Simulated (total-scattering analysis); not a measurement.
# Pair function of liquid Mg

Liquid Mg at 1230 K, in a periodic box of 448 atoms; classical molecular dynamics, EAM Mg potential (Sun et al., Phys. Rev. B 73, 024116 (2006)). The density is 1.35 g/cm³. All curves are averages over 5.2 ps.

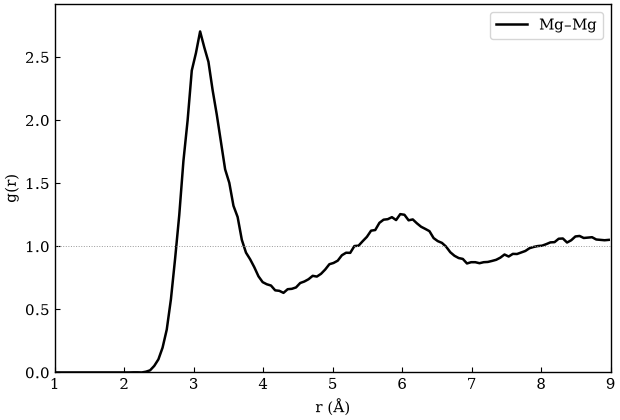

The Mg–Mg curve has its first peak at 3.10 Å and its first minimum at 4.28 Å. Counting up to there gives 11.13 Mg atoms around each Mg. g(r) doesn't fall to zero there (it stays at 0.65), so the count depends somewhat on where the shell is taken to end. Far out g(r) tends to 1, the average density: there is no long-range order.

Unless a measurement is named, the values are calculated.

Cost of the run (LAMMPS, dynamics of 58052 steps in all, Mg, 448 atoms): 36 s of wall time on 1 thread of Arm Neoverse V2, shared host.
